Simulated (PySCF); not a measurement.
Run report: C4F3N, excited-state calculation

- system: C4F3N (4,4,4-trifluoro-2-butynenitrile), SMILES N#CC#CC(F)(F)F
- method: TDA B97-D/IGLO-II, vertical, gas phase, core orbitals frozen in the response (PySCF 2.14.0)

The geometry comes from this level: GFN2-xTB. It belongs to a series of runs on one base structure; here: B97-D/IGLO-II; 12 states, TDA.

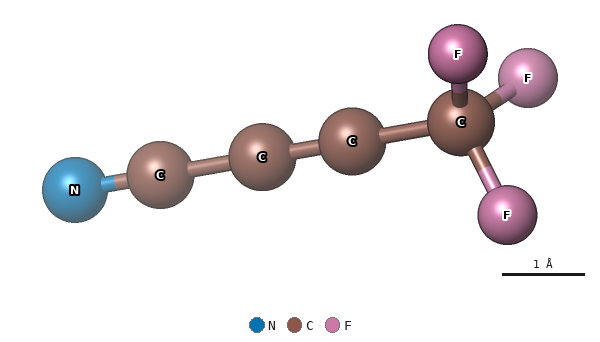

The structure (ball-and-stick view, seen at a tilt).

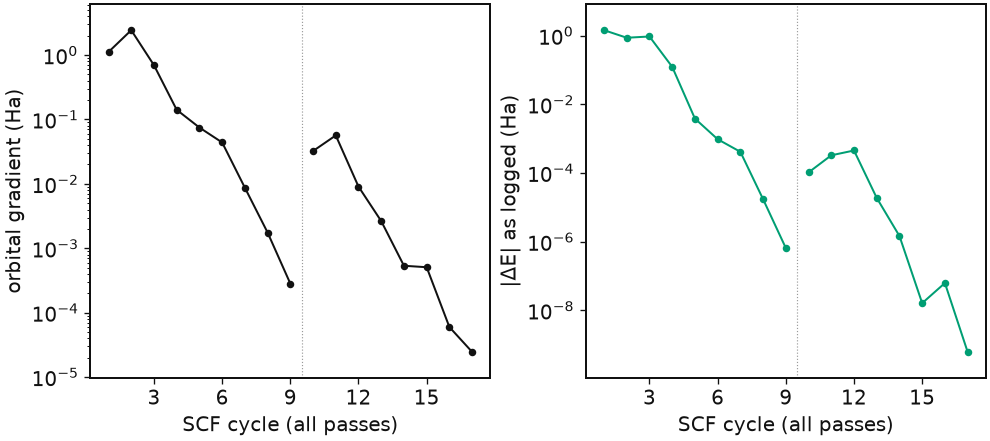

Convergence of the self-consistent field: orbital gradient and size of the energy change against the SCF cycle. The dotted line marks the change from a coarse to the final integration grid. The first 9 cycles use a coarse grid, the final grid takes over at cycle 10, and the field converges after 17 cycles in all.

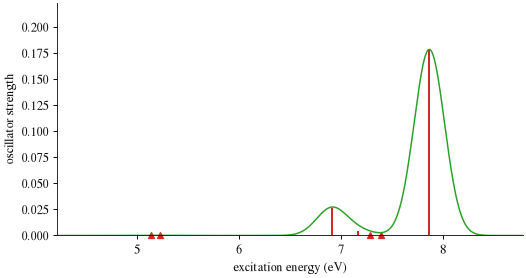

Computed excitations as sticks (degenerate states added up, dark ones marked on the axis), with a Gaussian envelope of 0.35 eV full width at half maximum, scaled to the tallest. Of the 12 states the lowest lies at 5.14 eV (f = 0.000); the strongest line is at 7.87 eV, or 158 nm (f = 0.179, summed over 2 states that lie within 0.004 eV).

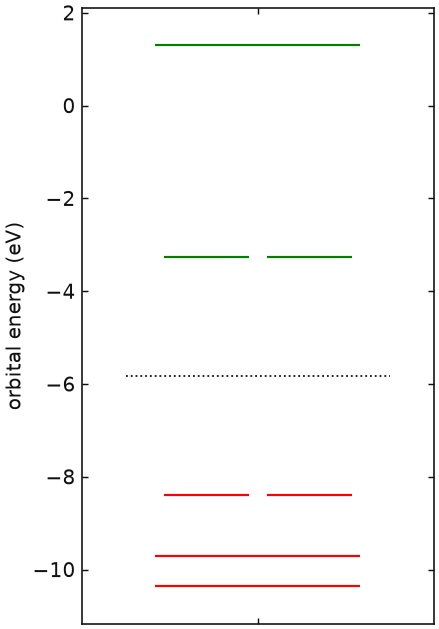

Orbital energies near the frontier; the dotted line parts filled from empty levels, and levels within 0.02 eV of each other stand side by side. Highest filled −8.40 eV, lowest empty −3.26 eV, 5.14 eV apart.

The input and output of the run follow.

### Input file
```
{"job": {"kind": "uv", "xc": "B97-D", "basis": "IGLO-II", "nstates": 12, "ntriplets": 0, "tda": true}, "charge": 0, "multiplicity": 1}
N      3.684446     0.093221     0.312368
C      2.542221     0.064468     0.220493
C      1.180078     0.030740     0.110150
C     -0.021123    -0.000593     0.012840
C     -1.475339    -0.035712    -0.102353
F     -1.945400    -1.287542    -0.034856
F     -1.891697     0.482473    -1.264566
F     -2.064130     0.662356     0.876840
```

The first line tells a small driver script what to run in PySCF; the rest is the geometry in Å.

Command:
```bash
OMP_NUM_THREADS=1 python <driver script> task.json out
```

### Output
```
coarse grid: 8664 points
cycle   1  E = -506.2488358760  dE =  1.436e+00  |g| = 1.116e+00  |ddm| = 2.980e+00
cycle   2  E = -505.3837460562  dE =  8.651e-01  |g| = 2.434e+00  |ddm| = 1.755e+00
cycle   3  E = -506.3243418369  dE = -9.406e-01  |g| = 6.965e-01  |ddm| = 1.459e+00
cycle   4  E = -506.4473811013  dE = -1.230e-01  |g| = 1.413e-01  |ddm| = 4.627e-01
cycle   5  E = -506.4512067627  dE = -3.826e-03  |g| = 7.494e-02  |ddm| = 1.192e-01
cycle   6  E = -506.4521655759  dE = -9.588e-04  |g| = 4.398e-02  |ddm| = 5.864e-02
cycle   7  E = -506.4525775290  dE = -4.120e-04  |g| = 8.727e-03  |ddm| = 2.483e-02
cycle   8  E = -506.4525946758  dE = -1.715e-05  |g| = 1.757e-03  |ddm| = 6.224e-03
cycle   9  E = -506.4525953259  dE = -6.501e-07  |g| = 2.832e-04  |ddm| = 1.314e-03
final grid: 90640 points
cycle  10  E = -506.4579610791  dE = -1.035e-04  |g| = 3.237e-02  |ddm| = 2.834e-02
cycle  11  E = -506.4576349981  dE =  3.261e-04  |g| = 5.657e-02  |ddm| = 4.219e-02
cycle  12  E = -506.4580854279  dE = -4.504e-04  |g| = 9.071e-03  |ddm| = 2.888e-02
cycle  13  E = -506.4581041665  dE = -1.874e-05  |g| = 2.642e-03  |ddm| = 5.877e-03
cycle  14  E = -506.4581056200  dE = -1.454e-06  |g| = 5.357e-04  |ddm| = 1.703e-03
cycle  15  E = -506.4581056362  dE = -1.614e-08  |g| = 5.082e-04  |ddm| = 6.070e-04
cycle  16  E = -506.4581056983  dE = -6.217e-08  |g| = 5.983e-05  |ddm| = 2.699e-04
cycle  17  E = -506.4581056990  dE = -6.129e-10  |g| = 2.460e-05  |ddm| = 4.193e-05
converged SCF energy = -506.4581056990

Static polarisability (au): isotropic 49.456, principal 27.336 27.336 93.695

Singlet excitations
state   eV       nm        f      main configurations
  1   5.1378    241.3   0.00000   H->L 0.44, H-1->L+1 0.43
  2   5.2297    237.1   0.00009   H-1->L 0.28, H->L+1 0.28, H-1->L+1 0.22
  3   5.2299    237.1   0.00008   H-1->L+1 0.28, H->L 0.28, H->L+1 0.22
  4   6.9104    179.4   0.01312   H-2->L 0.97
  5   6.9107    179.4   0.01313   H-2->L+1 0.97
  6   7.1668    173.0   0.00222   H-3->L 0.99
  7   7.1671    173.0   0.00221   H-3->L+1 0.99
  8   7.2874    170.1   0.00000   H-4->L 0.42, H-5->L+1 0.41, H-5->L 0.08
  9   7.3903    167.8   0.00005   H-5->L 0.37, H-4->L+1 0.37, H-5->L+1 0.13
 10   7.3904    167.8   0.00005   H-5->L+1 0.37, H-4->L 0.37, H-4->L+1 0.13
 11   7.8674    157.6   0.00000   H-7->L 0.43, H-8->L+1 0.41, H-7->L+1 0.08
 12   7.8683    157.6   0.17851   H-7->L+1 0.30, H-8->L 0.29, H-5->L 0.09
```

### Results in brief

```tsv
quantity	value
outcome	converged
total energy	−506.458106 hartree
HOMO	−8.40 eV
LUMO	−3.26 eV
dipole moment	1.26 D
mean polarisability	49.46 a.u.
lowest excitation	5.14 eV
hardware	1 CPU thread, shared host
wall time	14 s
peak memory	0.49 GiB
```

### Notes

Settings chosen away from the usual ones: B97-D/IGLO-II; 12 states, TDA.

Hardware: one thread of Arm Neoverse V2. The machine was shared with other jobs.
